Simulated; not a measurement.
**NaRu2Se4 (element-swapped structure): how the settings move a single-point run**

How sensitive is a single-point run of NaRu2Se4 (element-swapped structure) to its settings? A reference run comes first, then four runs with altered input.

Method: reference: DFT PBE, plane waves, PAW, scalar-relativistic, no spin polarisation.

### Step 1. The structure to begin with

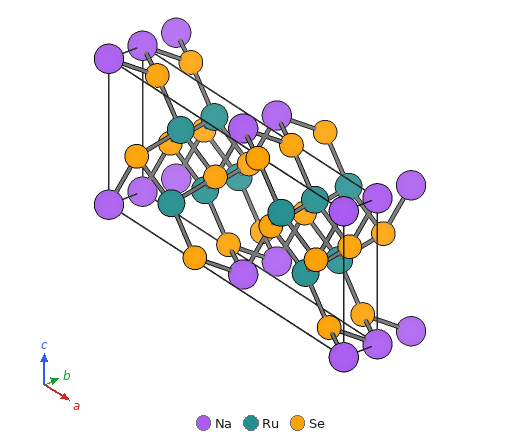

The starting structure, seen slightly off an axis (sodium purple, ruthenium teal, selenium orange). 1×2×1 cells are drawn. Atoms on the faces are drawn again on the opposite ones. The cell drawn here is the conventional one.

As a file:

```
Na Ru Se
1.0
     0.00000    3.69895    0.00000
     6.36792    0.00000    0.00000
    -2.96915    1.84948   -5.49188
Na Ru Se
1 2 4
Direct
  0.00000 0.00000 0.00000
  0.26600 0.71200 0.46800
  0.73400 0.28800 0.53200
  0.36600 0.98100 0.26800
  0.63400 0.01900 0.73200
  0.88200 0.45500 0.23600
  0.11800 0.54500 0.76400
```

### Step 2. Reference

File input.yaml:

```yaml
crystal:
  lattice:
    - [0.0, 3.698953, 0.0]
    - [6.367923, 0.0, 0.0]
    - [-2.969147, 1.849476, -5.491877]
  atoms:
    - { symbol: Na, position: [0.0, 0.0, 0.0] }
    - { symbol: Ru, position: [0.266, 0.712, 0.468] }
    - { symbol: Ru, position: [0.734, 0.288, 0.532] }
    - { symbol: Se, position: [0.366, 0.981, 0.268] }
    - { symbol: Se, position: [0.634, 0.019, 0.732] }
    - { symbol: Se, position: [0.882, 0.455, 0.236] }
    - { symbol: Se, position: [0.118, 0.545, 0.764] }
  symmetry: { tolerance: 0.0003 }
kpoints:
  mp_grid: { grid: [5, 3, 5], shift: [0, 0, 0] }
magnetization:
  spin_polarized: false
scf:
  occupations: { method: cold, width: 0.2158 }
hamiltonian:
  pseudopotentials: { kind: paw }
  xc: pbe
basis:
  ecutwfc: 420
output:
  forces: true
  stress: true
  eigenvalues: true
```

On the command line:

```sh
$ dft run input.yaml --threads 1 --pin off --max-ram 2560MiB --backend cpu --events-out ev --progress --plain --runs-dir out
```

Log, cut to the lines that bear on the results:

```text
Warning: RAYON_NUM_THREADS=1 ignored (pool sized by the plan → 1); use --threads N
[...]
Pseudopotentials: kind: paw
Pseudopotential: Na, paw, valence charge 9, recommended cutoff 420 eV (normal), Na.paw
Pseudopotential: Ru, paw, valence charge 16, recommended cutoff 420 eV (normal), Ru.paw
Pseudopotential: Se, paw, valence charge 16, recommended cutoff 420 eV (normal), Se.paw
Functional definition: PBE
[...]
Crystal: 7 atoms, lattice volume = 129.359 Å³
Basis set: ecut = 420 eV, 2521 PW (Γ), exchange–correlation on 50×90×90 points (8 copies of the dense FFT grid, shifted against one another)
Bands: 63, of which v1, the nominal top of the filled ones, is band 53 counted from 1 (52 counted from 0)
Symmetry: 4 space group operations
Space group: C2/m (ITA 12), of the structure as read, at distance tolerance 1.5e-3 Å
k-points: 24 of 75
[...]
SCF iter   1: F=—  HF=-35121.198903 eV  |F-HF|=—  |Δ(HF+E_count)|=         —  Δρ=6.98e-3  dr2=4.23e-2  ethr=1.77e-3  ⟨swp⟩=5.6  Hψ=5025  notcnv=0
[...]
SCF iter   7: F=-35121.193209 eV  HF=-35121.193209 eV  |F-HF|=7.57e-9  |Δ(HF+E_count)|=   1.67e-8  S|Δr|=    0.00e0  Δρ=6.02e-6  dr2=3.40e-8  ethr=9.52e-11  ⟨swp⟩=8.8  Hψ=6756  notcnv=0
[...]
SCF converged after 7 iterations
Stability not checked: this state was not tested for a lower state beside it, because cold or Methfessel-Paxton smearing, or corrected tetrahedra, fill the levels in a way that the test cannot read (fill_not_monotonic; see scf.lower_state_search)
Free energy (F): -35121.193209 eV
[...]
E sigma→0 (E₀):  -35121.202308 eV
Entropy (-TS):   0.027295 eV (3.899 meV/atom)
Fermi energy:    12.160429 eV
[...]
--- Forces (eV/Å), atoms counted from 1 ---
  atom   1  Na     0.00000000    -0.00000000     0.00000000
  atom   2  Ru    -0.35031554    -0.00000002    -0.35344870
  atom   3  Ru     0.35031554     0.00000002     0.35344870
  atom   4  Se    -1.03161134    -0.00000010    -2.11533764
  atom   5  Se     1.03161134     0.00000010     2.11533764
  atom   6  Se     1.18496527    -0.00000001    -0.24169701
  atom   7  Se    -1.18496527     0.00000001     0.24169701
[...]
--- Stress (GPa, compression-positive) ---
        2.701977      -0.000000      -0.059082
       -0.000000       7.854078       0.000000
       -0.059084       0.000000       9.209167
  P = ⅓ Tr σ = 6.5884 GPa (65.884 kbar)
--- Band table (eV; the first three rows and the last of 24) ---
[...]
```

Run time: 9.3 s. Hardware: 1 thread of Arm Neoverse V2, shared host; peak memory 0.47 GiB.

### Step 3. Changed: symmetry.detect false, chi_scale 0.3, tolerance left out

input.yaml: that of step 2 with these lines changed.

```diff
@@ -13,3 +13,3 @@
     - { symbol: Se, position: [0.118, 0.545, 0.764] }
-  symmetry: { tolerance: 0.0003 }
+  symmetry: { detect: false }
 kpoints:
@@ -20,2 +20,3 @@
   occupations: { method: cold, width: 0.2158 }
+  initial_density: { chi_scale: 0.3 }
 hamiltonian:
```

On the command line:

```sh
$ dft run input.yaml --threads 1 --pin off --max-ram 2560MiB --backend cpu --events-out ev --progress --plain --runs-dir out
```

Log, cut to the lines that bear on the results:

```text
Warning: RAYON_NUM_THREADS=1 ignored (pool sized by the plan → 1); use --threads N
[...]
[... 5 set-up lines as earlier in the session ...]
[...]
Crystal: 7 atoms, lattice volume = 129.359 Å³
Basis set: ecut = 420 eV, 2521 PW (Γ), exchange–correlation on 50×90×90 points (8 copies of the dense FFT grid, shifted against one another)
Bands: 63, of which v1, the nominal top of the filled ones, is band 53 counted from 1 (52 counted from 0)
Symmetry: 1 space group operations
k-points: 38 of 75 (time reversal used)
[...]
Free energy (F): -35121.193209 eV
[...]
E sigma→0 (E₀):  -35121.202308 eV
Entropy (-TS):   0.027295 eV (3.899 meV/atom)
Fermi energy:    12.160406 eV
[...]
--- Forces (eV/Å), atoms counted from 1 ---
  atom   1  Na    -0.00000082     0.00000002    -0.00000014
  atom   2  Ru    -0.35024756     0.00000095    -0.35344620
  atom   3  Ru     0.35024761    -0.00000095     0.35344597
  atom   4  Se    -1.03151845    -0.00000075    -2.11506399
  atom   5  Se     1.03151879     0.00000078     2.11506386
  atom   6  Se     1.18488017    -0.00000120    -0.24164355
  atom   7  Se    -1.18488046     0.00000118     0.24164379
[...]
--- Stress (GPa, compression-positive) ---
        2.701912       0.000002      -0.059239
        0.000002       7.853811      -0.000008
       -0.059239      -0.000008       9.208856
  P = ⅓ Tr σ = 6.5882 GPa (65.882 kbar)
--- Band table (eV; the first three rows and the last of 38) ---
[...]
```

Wall time 39 s (1 thread of Arm Neoverse V2, shared host); peak memory 0.48 GiB.

With the changed use of symmetry and start the energy agrees within 0.5 meV/atom. Cost: 12 SCF cycles against 7, 39 s against 9.3 s.

### Step 4. Changing settings: mp_grid.shift [0.5, 0.5, 0.5], chi_scale 0.0, scf.algorithm direct_min

input.yaml: that of step 2 with these lines changed.

```diff
@@ -15,3 +15,3 @@
 kpoints:
-  mp_grid: { grid: [5, 3, 5], shift: [0, 0, 0] }
+  mp_grid: { grid: [5, 3, 5], shift: [0.5, 0.5, 0.5] }
 magnetization:
@@ -20,2 +20,4 @@
   occupations: { method: cold, width: 0.2158 }
+  initial_density: { chi_scale: 0.0 }
+  algorithm: direct_min
 hamiltonian:
```

On the command line:

```sh
$ dft run input.yaml --threads 1 --pin off --max-ram 2560MiB --backend cpu --events-out ev --progress --plain --runs-dir out
```

Log, cut to the lines that bear on the results:

```text
Warning: crystal.symmetry: narrowed to the stabiliser of the k-point mesh — unitary ops 4 → 2; excluded 2 operations that carry a point of the 5×3×5 mesh (shift [0.5, 0.5, 0.5]) off the mesh (the run samples exactly the mesh kpoints.mp_grid names, as under crystal.symmetry.detect: false, [...]
Warning: RAYON_NUM_THREADS=1 ignored (pool sized by the plan → 1); use --threads N
[...]
[... 5 set-up lines as earlier in the session ...]
[...]
Crystal: 7 atoms, lattice volume = 129.359 Å³
Basis set: ecut = 420 eV, 2521 PW (Γ), exchange–correlation on 50×90×90 points (8 copies of the dense FFT grid, shifted against one another)
Bands: 63, of which v1, the nominal top of the filled ones, is band 53 counted from 1 (52 counted from 0)
Symmetry: 2 space group operations
[...]
SCF converged after 14 iterations
Stability not checked: this state was not tested for a lower state beside it, because cold or Methfessel-Paxton smearing, or corrected tetrahedra, fill the levels in a way that the test cannot read (fill_not_monotonic; see scf.lower_state_search)
Free energy (F): -35121.201276 eV
[...]
E sigma→0 (E₀):  -35121.196836 eV
Entropy (-TS):   -0.013320 eV (-1.903 meV/atom)
Fermi energy:    12.226717 eV
[...]
--- Forces (eV/Å), atoms counted from 1 ---
  atom   1  Na     0.00000000     0.00000000     0.00000000
  atom   2  Ru    -0.16586656     0.00187240    -0.34683085
  atom   3  Ru     0.16586656    -0.00187240     0.34683085
  atom   4  Se    -1.10939743     0.00215884    -2.08042256
  atom   5  Se     1.10939743    -0.00215884     2.08042256
  atom   6  Se     1.05911383    -0.00276863    -0.30052904
  atom   7  Se    -1.05911383     0.00276863     0.30052904
[...]
--- Stress (GPa, compression-positive) ---
        3.273287       0.022788      -0.613665
        0.022788       7.143276      -0.001478
       -0.613664      -0.001478       9.481159
  P = ⅓ Tr σ = 6.6326 GPa (66.326 kbar)
--- Band table (eV; the first three rows and the last of 38) ---
[...]
```

Wall time 2.4 min (1 thread of Arm Neoverse V2, shared host); peak memory 1 GiB.

Changing the k-point mesh, start and solver moves the energy by -1.2 meV/atom. Sampling errors of the energy have no fixed sign. Of the settings changed, the mesh is the one that moves energies this far. Cost: 14 SCF cycles against 7, 2.4 min against 9.3 s.

### Step 5. Changing settings: scf.algorithm direct_min

input.yaml: that of step 2 with these lines changed.

```diff
@@ -20,2 +20,3 @@
   occupations: { method: cold, width: 0.2158 }
+  algorithm: direct_min
 hamiltonian:
```

On the command line:

```sh
$ dft run input.yaml --threads 1 --pin off --max-ram 2560MiB --backend cpu --events-out ev --progress --plain --runs-dir out
```

Log, cut to the lines that bear on the results:

```text
Warning: RAYON_NUM_THREADS=1 ignored (pool sized by the plan → 1); use --threads N
[...]
[... 5 set-up lines as earlier in the session ...]
[...]
Crystal: 7 atoms, lattice volume = 129.359 Å³
Basis set: ecut = 420 eV, 2521 PW (Γ), exchange–correlation on 50×90×90 points (8 copies of the dense FFT grid, shifted against one another)
Bands: 63, of which v1, the nominal top of the filled ones, is band 53 counted from 1 (52 counted from 0)
[... 2 set-up lines as earlier in the session ...]
k-points: 24 of 75
[...]
Free energy (F): -35121.193209 eV
[...]
E sigma→0 (E₀):  -35121.202308 eV
Entropy (-TS):   0.027295 eV (3.899 meV/atom)
Fermi energy:    12.160385 eV
[...]
--- Forces (eV/Å), atoms counted from 1 ---
  atom   1  Na     0.00000000     0.00000000     0.00000000
  atom   2  Ru    -0.35028564    -0.00000002    -0.35345104
  atom   3  Ru     0.35028564     0.00000002     0.35345104
  atom   4  Se    -1.03162872    -0.00000010    -2.11533688
  atom   5  Se     1.03162872     0.00000010     2.11533688
  atom   6  Se     1.18497927    -0.00000001    -0.24170026
  atom   7  Se    -1.18497927     0.00000001     0.24170026
[...]
--- Stress (GPa, compression-positive) ---
        2.702043      -0.000000      -0.059141
       -0.000000       7.854007       0.000000
       -0.059142       0.000000       9.208963
  P = ⅓ Tr σ = 6.5883 GPa (65.883 kbar)
--- Band table (eV; the first three rows and the last of 24) ---
[...]
```

Wall time 66 s (1 thread of Arm Neoverse V2, shared host); peak memory 0.78 GiB.

With the changed solver the energy agrees within 0.5 meV/atom. Cost: 11 SCF cycles against 7, 66 s against 9.3 s.

### Step 6. Variant: xc pbesol

input.yaml: that of step 2 with these lines changed.

```diff
@@ -22,3 +22,3 @@
   pseudopotentials: { kind: paw }
-  xc: pbe
+  xc: pbesol
 basis:
```

On the command line:

```sh
$ dft run input.yaml --threads 1 --pin off --max-ram 2560MiB --backend cpu --events-out ev --progress --plain --runs-dir out
```

Log:

```text
Warning: RAYON_NUM_THREADS=1 ignored (pool sized by the plan → 1); use --threads N
Engine: dft, aarch64-unknown-linux-gnu
[... 4 set-up lines as earlier in the session ...]
Functional definition: PBEsol
  exchange = pbesol_x
  correlation = pbesol_c
Crystal: 7 atoms, lattice volume = 129.359 Å³
Basis set: ecut = 420 eV, 2521 PW (Γ), exchange–correlation on 50×90×90 points (8 copies of the dense FFT grid, shifted against one another)
Bands: 63, of which v1, the nominal top of the filled ones, is band 53 counted from 1 (52 counted from 0)
[... 2 set-up lines as earlier in the session ...]
k-points: 24 of 75
Non-local potential: Na, projectors of the file, l = 0: 3, l = 1: 2, l = 2: 1
Non-local potential: Ru, projectors of the file, l = 0: 3, l = 1: 2, l = 2: 2, l = 3: 1
Non-local potential: Se, projectors of the file, l = 0: 2, l = 1: 2, l = 2: 3, l = 3: 1
PAW form: soft (Blöchl's): semilocal exchange-correlation on the pseudo side does not see the compensation charge
PAW frozen core: Na, regenerated for the run's functional, and the local potential with it (the file was generated under x = pbe(κ = 0.804, μ = 0.2195149727645171), c = pbe(β = 0.06672455060314922))
PAW frozen core: Ru, regenerated for the run's functional, and the local potential with it (the file was generated under x = pbe(κ = 0.804, μ = 0.2195149727645171), c = pbe(β = 0.06672455060314922))
PAW frozen core: Se, regenerated for the run's functional, and the local potential with it (the file was generated under x = pbe(κ = 0.804, μ = 0.2195149727645171), c = pbe(β = 0.06672455060314922))
PAW one-centre angular grid: Na, 110 points (default); XC on 64 Gauss nodes
PAW one-centre angular grid: Ru, 590 points (default); XC on 64 Gauss nodes
PAW one-centre angular grid: Se, 590 points (default); XC on 64 Gauss nodes
Initial density: superposition of atomic densities (neutral atoms: chi_scale 0, normalization atom), corrected by the library's trained network
Initial wavefunctions: pseudopotential atomic-orbital guess
Functional: x = pbesol(κ = 0.804, μ = 0.12345679012345678), c = pbesol(β = 0.046)
SCF iter   1: F=—  HF=-34806.958806 eV  |F-HF|=—  |Δ(HF+E_count)|=         —  Δρ=8.80e-3  dr2=9.01e-2  ethr=1.77e-3  ⟨swp⟩=5.6  Hψ=5026  notcnv=0
preconditioner: auto → LDOS  [metal: Δε(μ)=0.004 eV  Ē_g=8.932 eV  σ=0.216 eV  W_gap=0.01  n_scr=38 (ndim 8)  ℏωp=20.9 eV  f_vac=0.026  D(μ)=5.11/eV (n_scr^D=42)  β→1.0]
SCF iter   2: F=—  HF=-34806.949469 eV  |F-HF|=—  |Δ(HF+E_count)|=   9.34e-3  S|Δr|=    0.00e0  Δρ=4.44e-3  dr2=1.53e-2  ethr=8.58e-5  ⟨swp⟩=2.0  Hψ=2967  notcnv=0
SCF iter   3: F=—  HF=-34806.943235 eV  |F-HF|=—  |Δ(HF+E_count)|=   6.23e-3  S|Δr|=    0.00e0  Δρ=1.07e-3  dr2=1.70e-3  ethr=1.46e-5  ⟨swp⟩=2.0  Hψ=2663  notcnv=0
SCF iter   4: F=—  HF=-34806.942832 eV  |F-HF|=—  |Δ(HF+E_count)|=   4.02e-4  S|Δr|=    0.00e0  Δρ=3.87e-4  dr2=3.20e-4  ethr=1.62e-6  ⟨swp⟩=3.0  Hψ=2845  notcnv=0
SCF iter   5: F=—  HF=-34806.942779 eV  |F-HF|=—  |Δ(HF+E_count)|=   5.33e-5  S|Δr|=    0.00e0  Δρ=1.02e-4  dr2=1.56e-5  ethr=3.05e-7  ⟨swp⟩=2.0  Hψ=1796  notcnv=0
SCF iter   6: F=—  HF=-34806.942718 eV  |F-HF|=—  |Δ(HF+E_count)|=   6.07e-5  S|Δr|=    0.00e0  Δρ=2.82e-5  dr2=7.14e-7  ethr=1.49e-8  ⟨swp⟩=2.0  Hψ=1794  notcnv=0
SCF iter   7: F=-34806.942718 eV  HF=-34806.942718 eV  |F-HF|=1.80e-8  |Δ(HF+E_count)|=   1.01e-8  S|Δr|=    0.00e0  Δρ=5.72e-6  dr2=4.05e-8  ethr=9.52e-11  ⟨swp⟩=8.6  Hψ=6761  notcnv=0
SCF 1 converged in 7 iterations: F = -34806.942718 eV  dr2 = 4.05e-8
SCF converged after 7 iterations
Stability not checked: this state was not tested for a lower state beside it, because cold or Methfessel-Paxton smearing, or corrected tetrahedra, fill the levels in a way that the test cannot read (fill_not_monotonic; see scf.lower_state_search)
Free energy (F): -34806.942718 eV
Harris-Foulkes:  -34806.942718 eV  (|F-HF|=1.80e-8)
Internal energy: -34806.970439 eV  (E = F + TS)
E sigma→0 (E₀):  -34806.951959 eV
Entropy (-TS):   0.027721 eV (3.960 meV/atom)
Fermi energy:    12.033613 eV
--- Per-component energies (eV) ---
  E_band       = -1887.681650
  E_kinetic    = 1628.908782
  E_local      = -13698.225990  (includes V_loc(G=0)·N_el)
  E_nonlocal   = -1556.277673
  E_hartree    = 6137.982787
  E_xc         = -831.262348
  E_vxc        = -920.377491  (∫ρ·V_xc dr)
  E_paw        = -14527.322922  (= ΣΔE_a)
  E_vpaw       = 382.329088  (= ΣTr[D̂ρ^β])
  E_aug_tail   = -0.002808  (compensation charges beyond the density's cutoff)
  E_ewald      = -11965.365354
  E_core_change = 4.595087  (= ΣΔE_core)
  E_smearing   = 0.027721  (= −TS)
  E_closure    = -0.000000  (closes the sum)
  Σ components = -34806.942718   (vs F -34806.942718, Δ=0.00e0)
--- Forces (eV/Å), atoms counted from 1 ---
  atom   1  Na     0.00000000    -0.00000000     0.00000000
  atom   2  Ru    -0.39339310    -0.00000002    -0.36964734
  atom   3  Ru     0.39339310     0.00000002     0.36964734
  atom   4  Se    -1.01277439    -0.00000010    -2.29452933
  atom   5  Se     1.01277439     0.00000010     2.29452933
  atom   6  Se     1.18234172    -0.00000002    -0.50860180
  atom   7  Se    -1.18234172     0.00000002     0.50860180
  max |Σ_I F_I| component: 0.00e0 eV/Å
--- Stress (GPa, compression-positive) ---
       -2.269873      -0.000000      -0.038083
       -0.000000       2.793531       0.000000
       -0.038082       0.000000       4.352935
  P = ⅓ Tr σ = 1.6255 GPa (16.255 kbar)
--- Band table (eV; the first three rows and the last of 24) ---
  k-point 0: bands = ["-60.2733", "-60.2709", "-38.9031", "-36.0186", "-36.0175", "-35.9960", "-35.9957", "-35.9928", "-35.9913", "-35.9454", "-35.9447", "-35.9357", "-35.9354", "-35.6613", "-35.6610", "-35.6531", "-35.6521", "-35.6515", "-35.6500", "-35.6344", "-35.6343", "-35.6308", "-35.6303", "-30.4149", "-30.3906", "-30.3249", "-30.3160", "-30.2369", "-30.2252", "-11.0827", "-11.0667", "-11.0476", "-2.5098", "-1.0424", "-0.8133", "-0.4063", "6.0188", "6.0263", "6.8958", "7.7493", "7.8358", "7.8615", "8.6926", "10.0189", "10.1008", "10.4570", "10.5892", "10.7713", "10.9528", "11.2988", "11.5951", "11.6560", "12.2671", "12.6175", "14.1801", "14.2405", "14.5292", "14.7697", "16.8153", "16.9633", "17.3680", "17.6091", "18.7562"]
  k-point 1: bands = ["-60.2733", "-60.2709", "-38.9031", "-36.0185", "-36.0176", "-35.9960", "-35.9957", "-35.9927", "-35.9914", "-35.9455", "-35.9447", "-35.9357", "-35.9354", "-35.6614", "-35.6608", "-35.6531", "-35.6522", "-35.6516", "-35.6499", "-35.6344", "-35.6343", "-35.6308", "-35.6303", "-30.4149", "-30.3906", "-30.3249", "-30.3160", "-30.2369", "-30.2252", "-11.0831", "-11.0667", "-11.0476", "-2.3785", "-1.0911", "-0.8285", "-0.6064", "6.1017", "6.4701", "7.0996", "7.7583", "7.8722", "7.9284", "8.6559", "9.6450", "9.9412", "10.4459", "10.5813", "10.7187", "10.8308", "11.1798", "11.2829", "11.5677", "12.0386", "12.3745", "14.4459", "14.5170", "14.6757", "14.7132", "16.6695", "17.1539", "17.6716", "18.1445", "20.1205"]
  k-point 2: bands = ["-60.2733", "-60.2709", "-38.9031", "-36.0184", "-36.0177", "-35.9960", "-35.9957", "-35.9923", "-35.9918", "-35.9455", "-35.9446", "-35.9356", "-35.9354", "-35.6616", "-35.6606", "-35.6529", "-35.6524", "-35.6517", "-35.6498", "-35.6344", "-35.6343", "-35.6307", "-35.6304", "-30.4150", "-30.3906", "-30.3250", "-30.3159", "-30.2369", "-30.2252", "-11.0838", "-11.0667", "-11.0476", "-2.0377", "-1.3747", "-0.8536", "-0.8358", "6.2483", "7.4098", "7.6741", "7.7820", "7.9350", "8.0436", "8.5327", "8.9584", "9.6846", "9.7047", "10.4338", "10.5754", "10.7589", "10.8736", "11.2238", "11.4672", "11.8838", "12.1386", "14.1665", "14.9306", "14.9908", "15.0260", "17.0719", "17.9575", "18.0872", "18.8718", "19.9281"]
  k-point 23: bands = ["-60.2717", "-60.2711", "-38.9023", "-36.0184", "-36.0176", "-35.9962", "-35.9958", "-35.9924", "-35.9917", "-35.9444", "-35.9440", "-35.9348", "-35.9347", "-35.6613", "-35.6607", "-35.6530", "-35.6527", "-35.6506", "-35.6502", "-35.6344", "-35.6344", "-35.6300", "-35.6298", "-30.4037", "-30.3977", "-30.3188", "-30.3174", "-30.2542", "-30.2511", "-11.1005", "-11.0765", "-11.0530", "-1.2785", "-1.0580", "-0.7816", "-0.6864", "6.3060", "6.5686", "7.2413", "7.5670", "8.1327", "8.2590", "8.3335", "8.5776", "8.9656", "9.2763", "9.5769", "9.7456", "10.7689", "10.8064", "11.4850", "11.5989", "11.8830", "12.0949", "13.8330", "14.3461", "14.7207", "14.9879", "17.3424", "17.7964", "18.4106", "18.9089", "19.8730"]
```

Wall time 9.7 s (1 thread of Arm Neoverse V2, shared host); peak memory 0.47 GiB.

After a change of functional the difference of the totals has no physical meaning; the pressure goes from 6.6 to 1.6 GPa and the largest force goes from 2.35 to 2.51 eV/Å. At this fixed cell a lower pressure means that this functional prefers a smaller volume than the reference.

### Step 7. Comparison

| run | ending | energy change | pressure (GPa) | gap (eV) | force (eV/Å) | cycles | time |
| --- | --- | --- | --- | --- | --- | --- | --- |
| reference | converged | 0 | 6.6 | 0.00 | 2.35 | 7 | 9.3 s |
| 1: symmetry.detect false, chi_scale 0.3, tolerance left out | converged | 0.0 meV/atom | 6.6 | 0.00 | 2.35 | 12 | 39 s |
| 2: mp_grid.shift [0.5, 0.5, 0.5], chi_scale 0.0, scf.algorithm direct_min | converged | -1.2 meV/atom | 6.6 | 0.00 | 2.36 | 14 | 2.4 min |
| 3: scf.algorithm direct_min | converged | 0.0 meV/atom | 6.6 | 0.00 | 2.35 | 11 | 66 s |
| 4: xc pbesol | converged | not comparable | 1.6 | 0.00 | 2.51 | 7 | 9.7 s |

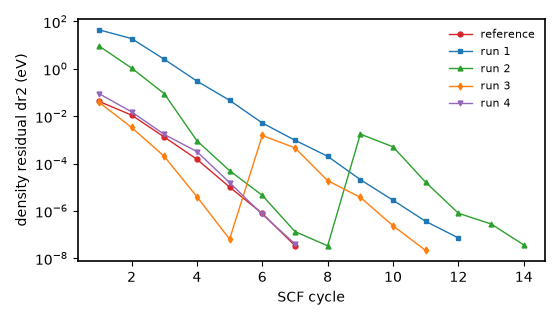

Residual by cycle in the longest SCF loop of each run; runs are numbered as in the table.

Of the converged runs whose energies compare with the reference's, «mp_grid.shift [0.5, 0.5, 0.5], chi_scale 0.0, scf.algorithm direct_min» moves the energy most (-1.2 meV/atom). The pressure spans 1.6 to 6.6 GPa over the reference and the converged variants. Of the variants the dearest is «mp_grid.shift [0.5, 0.5, 0.5], chi_scale 0.0, scf.algorithm direct_min» (2.4 min), the cheapest «xc pbesol» (9.7 s), on a shared host. The reference leaves spin out although Ru can carry a moment, so its state need not be the lowest.

The reference has limits of its own: its mesh is coarse for a cell with so small a gap or none; the cell is far from equilibrium (7 GPa, forces up to 2.4 eV/Å), so its values aren't those of the relaxed material; the structure is made up and not relaxed.
